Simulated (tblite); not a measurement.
# SiNH2BrF (SMILES N[Si](F)Br): a chain of runs

Wanted: a structure relaxation (GFN2-xTB), then a geometry optimisation, then a geometry optimisation, then a structure relaxation, then a geometry optimisation, then a geometry optimisation of SiNH2BrF. The setting varied is the optimiser. 

Program for the calculation: tblite 0.8.0.

## Step 1: The system as given

The species is SiNH2BrF (6 atoms), meant as a doublet with charge 0. As SMILES, `N[Si](F)Br`. Geometry: relaxed at GFN2-xTB. This is one conformer, not always the lowest. The run starts from this shape.

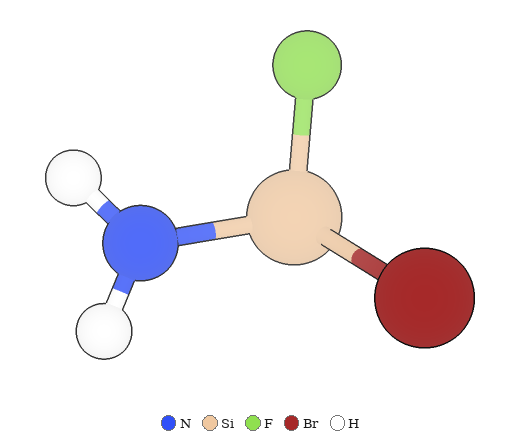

The structure, seen from a chosen angle (nitrogen blue, silicon light orange, fluorine green, bromine red, hydrogen white).

## Step 2: A geometry optimisation at GFN2-xTB (ALPB dmf) (run 1)

Contents of job.py:

```python
"""GFN2-xTB geometry optimisation with ASE"""
import json
import numpy as np
from ase import Atoms
from ase.units import Bohr
from tblite.ase import TBLite
from ase.units import kcal, mol as mol_
from ase.units import Debye
from ase.optimize import BFGS

system = Atoms(["N", "Si", "F", "Br", "H", "H"], positions=Bohr * np.array([
    [-0.673272, 1.569890, -0.108905],
    [0.528726, -1.333372, -0.890363],
    [3.425129, -1.105036, 0.037114],
    [-1.225601, -4.240545, 1.601826],
    [-2.496649, 1.999765, -0.424244],
    [0.441667, 3.109280, -0.215429],
]))
start = system.get_positions()

system.calc = TBLite(
    method="GFN2-xTB",
    multiplicity=2,
    solvation=("alpb", "dmf"),
    verbosity=0,
)
opt = BFGS(system, trajectory="opt.traj", logfile="-")
done = opt.run(fmax=0.05, steps=300)
print("converged:", done, "after", opt.nsteps, "steps")
print(f"Potential energy: {system.get_potential_energy() / (kcal / mol_):.6f} kcal/mol")
print(f"Dipole: {np.linalg.norm(system.get_dipole_moment()) / Debye:.4f} D")
print("Charges:", np.round(system.get_charges(), 4))
print("Final positions (angstrom):")
for a in system:
    print(f"{a.symbol:<2} {a.x:12.6f} {a.y:12.6f} {a.z:12.6f}")
print(f"largest displacement {np.linalg.norm(system.positions - start, axis=1).max():.4f} angstrom")
json.dump(dict(energy=system.get_potential_energy(), forces=system.get_forces().tolist(), dipole=system.get_dipole_moment().tolist(), charges=system.get_charges().tolist(),
               symbols=system.get_chemical_symbols(), start=start.tolist(), final=system.positions.tolist(), success=bool(done)), open("results.json", "w"))
```

Launch:

```
$ python job.py
```

The program printed:

```text
Step     Time          Energy          fmax
BFGS:    0 hh:mm:ss     -396.023851        0.412266
BFGS:    1 hh:mm:ss     -396.026802        0.178635
BFGS:    2 hh:mm:ss     -396.028152        0.089774
BFGS:    3 hh:mm:ss     -396.028568        0.051363
BFGS:    4 hh:mm:ss     -396.028747        0.033053
converged: True after 4 steps
Potential energy: -9132.639940 kcal/mol
Dipole: 5.6364 D
Charges: [-0.3933  0.5301 -0.292  -0.269   0.2111  0.213 ]
Final positions (angstrom):
N     -0.356244     0.832699    -0.057219
Si     0.277825    -0.695140    -0.480064
F      1.817874    -0.588088     0.022259
Br    -0.651401    -2.255204     0.855496
H     -1.322718     1.058231    -0.226028
H      0.234663     1.647492    -0.114445
largest displacement 0.0140 angstrom
```

Wall time 0.46 s (1 thread of Arm Neoverse V2, shared host).

Steps, from the record of the run:

| step | energy from the first frame kept (eV) | largest force (eV/Å) |
| --- | --- | --- |
| 0 | 0.0000 | 0.4123 |
| 1 | -0.0030 | 0.1786 |
| 2 | -0.0043 | 0.0898 |
| 3 | -0.0047 | 0.0514 |
| 4 | -0.0049 | 0.0331 |

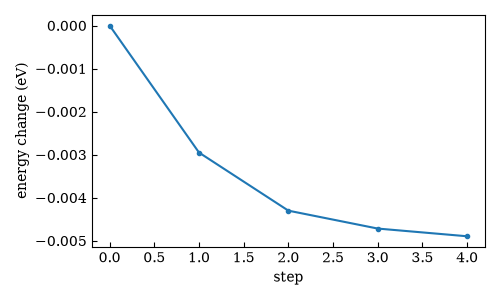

Energy along the run.

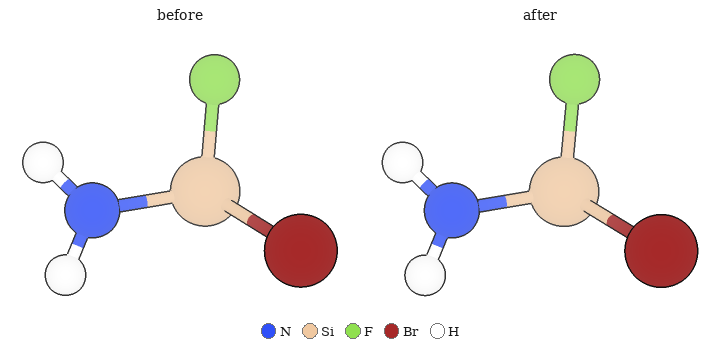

Before and after, at one scale.

After the run. Bond lengths: N1–Si2 1.707 Å, Si2–F3 1.623 Å, Si2–Br4 2.254 Å, N1–H5 1.007 Å, N1–H6 1.008 Å. Angles: N1–Si2–F3 102.5°, N1–Si2–Br4 108.6°, F3–Si2–Br4 104.7°, Si2–N1–H5 121.0°, Si2–N1–H6 119.4°, H5–N1–H6 111.8°.

## Step 3: A structure relaxation at GFN2-xTB (ALPB dmf) (run 2)

Contents of calc.py:

```python
import json
import numpy as np
from ase import Atoms
from ase.units import Bohr
from tblite.ase import TBLite
from ase.units import Debye
from ase.optimize import LBFGS

molecule = Atoms(["N", "Si", "F", "Br", "H", "H"], positions=Bohr * np.array([
    [-0.673272, 1.569890, -0.108905],
    [0.528726, -1.333372, -0.890363],
    [3.425129, -1.105036, 0.037114],
    [-1.225601, -4.240545, 1.601826],
    [-2.496649, 1.999765, -0.424244],
    [0.441667, 3.109280, -0.215429],
]))
start = molecule.get_positions()

molecule.calc = TBLite(
    method="GFN2-xTB",
    multiplicity=2,
    solvation=("alpb", "dmf"),
    verbosity=0,
)
opt = LBFGS(molecule, trajectory="opt.traj", logfile="-")
done = opt.run(fmax=0.05, steps=300)
print("converged:", done, "after", opt.nsteps, "steps")
print(f"E: {molecule.get_potential_energy():.6f} eV")
print(f"Dipole: {np.linalg.norm(molecule.get_dipole_moment()) / Debye:.4f} D")
print("Charges:", np.round(molecule.get_charges(), 4))
print("Final positions (angstrom):")
for a in molecule:
    print(f"{a.symbol:<2} {a.x:12.6f} {a.y:12.6f} {a.z:12.6f}")
print(f"largest displacement {np.linalg.norm(molecule.positions - start, axis=1).max():.4f} angstrom")
json.dump(dict(energy=molecule.get_potential_energy(), forces=molecule.get_forces().tolist(), dipole=molecule.get_dipole_moment().tolist(), charges=molecule.get_charges().tolist(),
               symbols=molecule.get_chemical_symbols(), start=start.tolist(), final=molecule.positions.tolist(), success=bool(done)), open("results.json", "w"))
```

Launch:

```
$ python calc.py
```

The program printed:

```text
Step     Time          Energy          fmax
LBFGS:    0 hh:mm:ss     -396.023851        0.412266
LBFGS:    1 hh:mm:ss     -396.026802        0.178635
LBFGS:    2 hh:mm:ss     -396.028152        0.089774
LBFGS:    3 hh:mm:ss     -396.028568        0.051363
LBFGS:    4 hh:mm:ss     -396.028747        0.033053
converged: True after 4 steps
E: -396.028747 eV
Dipole: 5.6364 D
Charges: [-0.3933  0.5301 -0.292  -0.269   0.2111  0.213 ]
Final positions (angstrom):
N     -0.356244     0.832699    -0.057219
Si     0.277825    -0.695140    -0.480064
F      1.817874    -0.588088     0.022259
Br    -0.651401    -2.255204     0.855496
H     -1.322718     1.058231    -0.226028
H      0.234663     1.647492    -0.114445
largest displacement 0.0140 angstrom
```

Wall time 0.46 s (1 thread of Arm Neoverse V2, shared host).

The path in brief:

```
step  energy from the first frame kept (eV)  largest force (eV/Å)
   0                                 0.0000                0.4123
   1                                -0.0030                0.1786
   2                                -0.0043                0.0898
   3                                -0.0047                0.0514
   4                                -0.0049                0.0331
```

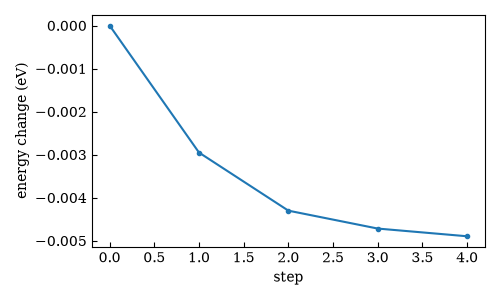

Energy along the run.

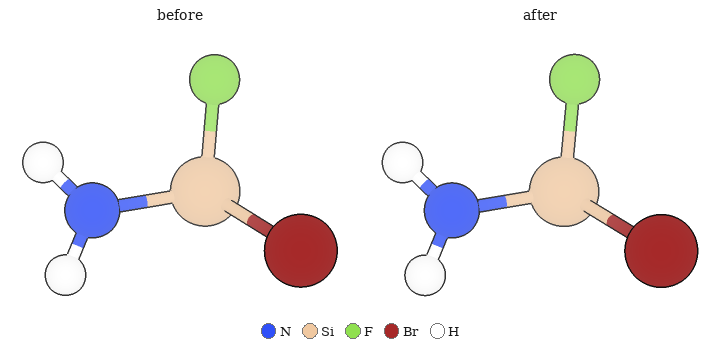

Before and after, at one scale.

After the run. Bond lengths: N1–Si2 1.707 Å, Si2–F3 1.623 Å, Si2–Br4 2.254 Å, N1–H5 1.007 Å, N1–H6 1.008 Å. Angles: N1–Si2–F3 102.5°, N1–Si2–Br4 108.6°, F3–Si2–Br4 104.7°, Si2–N1–H5 121.0°, Si2–N1–H6 119.4°, H5–N1–H6 111.8°.

Runs 3 to 5 aren't shown in full; the table further down has their settings and results.

## Step 4: A geometry optimisation at GFN2-xTB (ALPB dmf) (run 6)

Contents of xtb_job.py:

```python
# GFN2-xTB geometry optimisation with ASE
import json
import numpy as np
from ase import Atoms
from ase.units import Bohr
from tblite.ase import TBLite
from ase.units import Debye
from ase.optimize import MDMin

mol = Atoms(["N", "Si", "F", "Br", "H", "H"], positions=Bohr * np.array([
    [-0.673272, 1.569890, -0.108905],
    [0.528726, -1.333372, -0.890363],
    [3.425129, -1.105036, 0.037114],
    [-1.225601, -4.240545, 1.601826],
    [-2.496649, 1.999765, -0.424244],
    [0.441667, 3.109280, -0.215429],
]))
start = mol.get_positions()

mol.calc = TBLite(
    method="GFN2-xTB",
    charge=0,
    multiplicity=2,
    solvation=("alpb", "dmf"),
    verbosity=0,
)
opt = MDMin(mol, trajectory="opt.traj", logfile="-")
done = opt.run(fmax=0.05, steps=300)
print("converged:", done, "after", opt.nsteps, "steps")
print(f"Potential energy: {mol.get_potential_energy():.6f} eV")
print(f"Dipole: {np.linalg.norm(mol.get_dipole_moment()) / Debye:.4f} D")
print("Charges:", np.round(mol.get_charges(), 4))
print("Final positions (angstrom):")
for a in mol:
    print(f"{a.symbol:<2} {a.x:12.6f} {a.y:12.6f} {a.z:12.6f}")
print(f"largest displacement {np.linalg.norm(mol.positions - start, axis=1).max():.4f} angstrom")
json.dump(dict(energy=mol.get_potential_energy(), forces=mol.get_forces().tolist(), dipole=mol.get_dipole_moment().tolist(), charges=mol.get_charges().tolist(),
               symbols=mol.get_chemical_symbols(), start=start.tolist(), final=mol.positions.tolist(), success=bool(done)), open("results.json", "w"))
```

Launch:

```
$ python xtb_job.py
```

The program printed:

```text
Step     Time          Energy          fmax
MDMin:    0 hh:mm:ss     -396.023851        0.412266
MDMin:    1 hh:mm:ss     -396.027107        0.228961
MDMin:    2 hh:mm:ss     -396.026140        0.505762
MDMin:    3 hh:mm:ss     -396.023645        0.777846
MDMin:    4 hh:mm:ss     -396.023685        0.749778
MDMin:    5 hh:mm:ss     -396.025200        0.654664
MDMin:    6 hh:mm:ss     -396.026301        0.540785
MDMin:    7 hh:mm:ss     -396.026968        0.483529
MDMin:    8 hh:mm:ss     -396.027522        0.411672
MDMin:    9 hh:mm:ss     -396.027826        0.379309
MDMin:   10 hh:mm:ss     -396.028124        0.334944
MDMin:   11 hh:mm:ss     -396.028274        0.316628
MDMin:   12 hh:mm:ss     -396.028449        0.289666
MDMin:   13 hh:mm:ss     -396.028534        0.278481
MDMin:   14 hh:mm:ss     -396.028647        0.261893
MDMin:   15 hh:mm:ss     -396.028703        0.253971
MDMin:   16 hh:mm:ss     -396.028783        0.243265
MDMin:   17 hh:mm:ss     -396.028826        0.236764
MDMin:   18 hh:mm:ss     -396.028887        0.229304
MDMin:   19 hh:mm:ss     -396.028923        0.223420
MDMin:   20 hh:mm:ss     -396.028973        0.217688
MDMin:   21 hh:mm:ss     -396.029005        0.212149
MDMin:   22 hh:mm:ss     -396.029046        0.207734
MDMin:   23 hh:mm:ss     -396.029073        0.202924
MDMin:   24 hh:mm:ss     -396.029107        0.199535
MDMin:   25 hh:mm:ss     -396.029130        0.195496
MDMin:   26 hh:mm:ss     -396.029159        0.192510
MDMin:   27 hh:mm:ss     -396.029181        0.188624
MDMin:   28 hh:mm:ss     -396.029208        0.185249
MDMin:   29 hh:mm:ss     -396.029230        0.180885
MDMin:   30 hh:mm:ss     -396.029257        0.176948
MDMin:   31 hh:mm:ss     -396.029277        0.172815
MDMin:   32 hh:mm:ss     -396.029301        0.168909
MDMin:   33 hh:mm:ss     -396.029320        0.165077
MDMin:   34 hh:mm:ss     -396.029341        0.161190
MDMin:   35 hh:mm:ss     -396.029359        0.157652
MDMin:   36 hh:mm:ss     -396.029378        0.153782
MDMin:   37 hh:mm:ss     -396.029394        0.150526
MDMin:   38 hh:mm:ss     -396.029412        0.146676
MDMin:   39 hh:mm:ss     -396.029426        0.143690
MDMin:   40 hh:mm:ss     -396.029442        0.139898
MDMin:   41 hh:mm:ss     -396.029456        0.137213
MDMin:   42 hh:mm:ss     -396.029470        0.133460
MDMin:   43 hh:mm:ss     -396.029482        0.131009
MDMin:   44 hh:mm:ss     -396.029495        0.127284
MDMin:   45 hh:mm:ss     -396.029507        0.125044
MDMin:   46 hh:mm:ss     -396.029519        0.121350
MDMin:   47 hh:mm:ss     -396.029529        0.119319
MDMin:   48 hh:mm:ss     -396.029540        0.115671
MDMin:   49 hh:mm:ss     -396.029550        0.113845
MDMin:   50 hh:mm:ss     -396.029560        0.110243
MDMin:   51 hh:mm:ss     -396.029569        0.108598
MDMin:   52 hh:mm:ss     -396.029578        0.105051
MDMin:   53 hh:mm:ss     -396.029586        0.103585
MDMin:   54 hh:mm:ss     -396.029594        0.100090
MDMin:   55 hh:mm:ss     -396.029602        0.098785
MDMin:   56 hh:mm:ss     -396.029610        0.095351
MDMin:   57 hh:mm:ss     -396.029617        0.094204
MDMin:   58 hh:mm:ss     -396.029624        0.090827
MDMin:   59 hh:mm:ss     -396.029630        0.089820
MDMin:   60 hh:mm:ss     -396.029637        0.086556
MDMin:   61 hh:mm:ss     -396.029643        0.085829
MDMin:   62 hh:mm:ss     -396.029648        0.082882
MDMin:   63 hh:mm:ss     -396.029653        0.082662
MDMin:   64 hh:mm:ss     -396.029658        0.080215
MDMin:   65 hh:mm:ss     -396.029662        0.080567
MDMin:   66 hh:mm:ss     -396.029666        0.078604
MDMin:   67 hh:mm:ss     -396.029669        0.079409
MDMin:   68 hh:mm:ss     -396.029672        0.077749
MDMin:   69 hh:mm:ss     -396.029675        0.078776
MDMin:   70 hh:mm:ss     -396.029678        0.077157
MDMin:   71 hh:mm:ss     -396.029681        0.078129
MDMin:   72 hh:mm:ss     -396.029684        0.076298
MDMin:   73 hh:mm:ss     -396.029687        0.076996
MDMin:   74 hh:mm:ss     -396.029690        0.074798
MDMin:   75 hh:mm:ss     -396.029693        0.075135
MDMin:   76 hh:mm:ss     -396.029697        0.072569
MDMin:   77 hh:mm:ss     -396.029701        0.072618
MDMin:   78 hh:mm:ss     -396.029705        0.069831
MDMin:   79 hh:mm:ss     -396.029708        0.069796
MDMin:   80 hh:mm:ss     -396.029712        0.067037
MDMin:   81 hh:mm:ss     -396.029715        0.067179
MDMin:   82 hh:mm:ss     -396.029718        0.064704
MDMin:   83 hh:mm:ss     -396.029721        0.065241
MDMin:   84 hh:mm:ss     -396.029724        0.063214
MDMin:   85 hh:mm:ss     -396.029726        0.064230
MDMin:   86 hh:mm:ss     -396.029728        0.062653
MDMin:   87 hh:mm:ss     -396.029730        0.064082
MDMin:   88 hh:mm:ss     -396.029731        0.062818
MDMin:   89 hh:mm:ss     -396.029733        0.064386
MDMin:   90 hh:mm:ss     -396.029734        0.063124
MDMin:   91 hh:mm:ss     -396.029736        0.064614
MDMin:   92 hh:mm:ss     -396.029737        0.063112
MDMin:   93 hh:mm:ss     -396.029739        0.064273
MDMin:   94 hh:mm:ss     -396.029741        0.062415
MDMin:   95 hh:mm:ss     -396.029743        0.063214
MDMin:   96 hh:mm:ss     -396.029746        0.061023
MDMin:   97 hh:mm:ss     -396.029748        0.061469
MDMin:   98 hh:mm:ss     -396.029751        0.059013
MDMin:   99 hh:mm:ss     -396.029753        0.059346
MDMin:  100 hh:mm:ss     -396.029756        0.056860
MDMin:  101 hh:mm:ss     -396.029758        0.057289
MDMin:  102 hh:mm:ss     -396.029760        0.055064
MDMin:  103 hh:mm:ss     -396.029762        0.055863
MDMin:  104 hh:mm:ss     -396.029764        0.054096
MDMin:  105 hh:mm:ss     -396.029765        0.055327
MDMin:  106 hh:mm:ss     -396.029767        0.053990
MDMin:  107 hh:mm:ss     -396.029768        0.055614
MDMin:  108 hh:mm:ss     -396.029769        0.054552
MDMin:  109 hh:mm:ss     -396.029770        0.056327
MDMin:  110 hh:mm:ss     -396.029771        0.055314
MDMin:  111 hh:mm:ss     -396.029772        0.057008
MDMin:  112 hh:mm:ss     -396.029773        0.055816
MDMin:  113 hh:mm:ss     -396.029774        0.057164
MDMin:  114 hh:mm:ss     -396.029775        0.055569
MDMin:  115 hh:mm:ss     -396.029777        0.056509
MDMin:  116 hh:mm:ss     -396.029779        0.054481
MDMin:  117 hh:mm:ss     -396.029781        0.055021
MDMin:  118 hh:mm:ss     -396.029783        0.052729
MDMin:  119 hh:mm:ss     -396.029785        0.053116
MDMin:  120 hh:mm:ss     -396.029787        0.050827
MDMin:  121 hh:mm:ss     -396.029789        0.051297
MDMin:  122 hh:mm:ss     -396.029790        0.049238
converged: True after 122 steps
Potential energy: -396.029790 eV
Dipole: 5.6905 D
Charges: [-0.3935  0.5297 -0.2922 -0.2685  0.2111  0.2134]
Final positions (angstrom):
N     -0.358443     0.840683    -0.058583
Si     0.267871    -0.693387    -0.474342
F      1.809473    -0.602437     0.023326
Br    -0.634269    -2.271088     0.857620
H     -1.321032     1.071763    -0.239164
H      0.236400     1.654455    -0.108857
largest displacement 0.0322 angstrom
```

It took 0.86 s on 1 thread of Arm Neoverse V2, shared host.

Steps, from the record of the run:

| step | energy from the first frame kept (eV) | largest force (eV/Å) |
| --- | --- | --- |
| 0 | 0.0000 | 0.4123 |
| 5 | -0.0013 | 0.6547 |
| 10 | -0.0043 | 0.3349 |
| 15 | -0.0049 | 0.2540 |
| 20 | -0.0051 | 0.2177 |
| 25 | -0.0053 | 0.1955 |
| 30 | -0.0054 | 0.1770 |
| 35 | -0.0055 | 0.1577 |
| 40 | -0.0056 | 0.1399 |
| 45 | -0.0057 | 0.1250 |
| 50 | -0.0057 | 0.1102 |
| 55 | -0.0058 | 0.0988 |
| 60 | -0.0058 | 0.0866 |
| 65 | -0.0058 | 0.0806 |
| 70 | -0.0058 | 0.0772 |
| 75 | -0.0058 | 0.0751 |
| 80 | -0.0059 | 0.0670 |
| 85 | -0.0059 | 0.0642 |
| 90 | -0.0059 | 0.0631 |
| 95 | -0.0059 | 0.0632 |
| 100 | -0.0059 | 0.0569 |
| 105 | -0.0059 | 0.0553 |
| 110 | -0.0059 | 0.0553 |
| 115 | -0.0059 | 0.0565 |
| 120 | -0.0059 | 0.0508 |
| 122 | -0.0059 | 0.0492 |

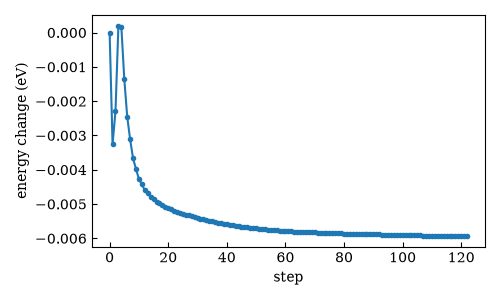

Energy along the run.

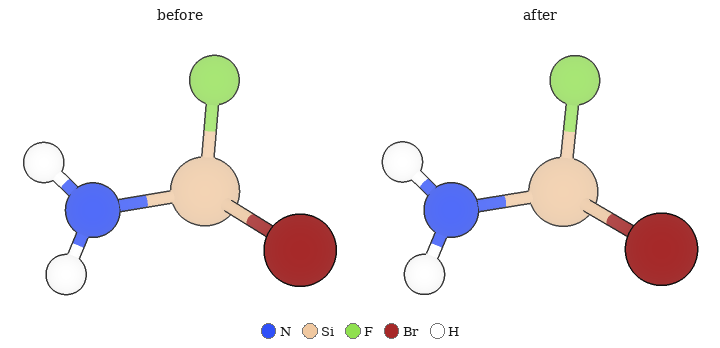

Before and after, at one scale.

After the run. Bond lengths: N1–Si2 1.708 Å, Si2–F3 1.622 Å, Si2–Br4 2.253 Å, N1–H5 1.006 Å, N1–H6 1.009 Å. Angles: N1–Si2–F3 102.9°, N1–Si2–Br4 109.8°, F3–Si2–Br4 103.8°, Si2–N1–H5 120.9°, Si2–N1–H6 119.7°, H5–N1–H6 111.7°.

## Step 5: Overview of the runs

```
run       optimiser  energy (Eh)  dipole moment (D)  wall time
  1            BFGS   -14.553788               5.64     0.46 s
  2           LBFGS   -14.553788               5.64     0.46 s
  3  BFGSLineSearch   -14.553787               5.63     0.46 s
  4            FIRE   -14.553792               5.65      0.5 s
  5           FIRE2   -14.553783               5.63     0.48 s
  6           MDMin   -14.553826               5.69     0.86 s
```

## Step 6: Results

| quantity | value |
| --- | --- |
| run 6, GFN2-xTB: total energy at the end | -14.55383 Eh |
| run 6, GFN2-xTB: dipole moment | 5.69 D |

What this shows: The lowest energy is that of run 6; the highest lies 0.001 eV above it. All runs together took 3.2 s, the longest 0.86 s.
